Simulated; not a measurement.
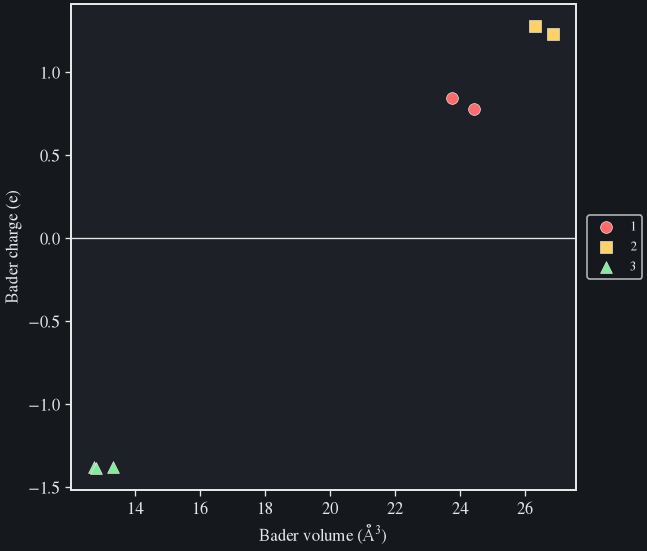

Bader charges of the atoms (positive: electrons lost), against the volumes of their basins.

Structure: Ce2Sn2O3, space group P1 (No. 1), 7 atoms in the cell; a = 5.77 Å, b = 5.88 Å, c = 5.69 Å, α = 60.73°, β = 61.33°, γ = 61.42°.

Computed with an electronic-structure code: DFT with PBE, PAW plane waves, no spin polarisation, 4×4×4 k mesh, Fermi-Dirac smearing of 0.1 eV.

Q: Which number is which element?

A: 1 is Sn; 2 is Ce; 3 is O. The Bader charges are Ce +1.25 e, Sn from +0.78 to +0.85 e and O −1.38 e.

The structure was built from a prototype or by substitution, so it need not be a known phase. The atoms aren't at rest in this cell (largest force 9.2 eV/Å), so the relaxed material can differ. The cell is at 10 GPa in this functional.

Run time: the run behind this (7 atoms in its input) took 44 s of wall time on 2 threads (processor not recorded). The program was a development build.
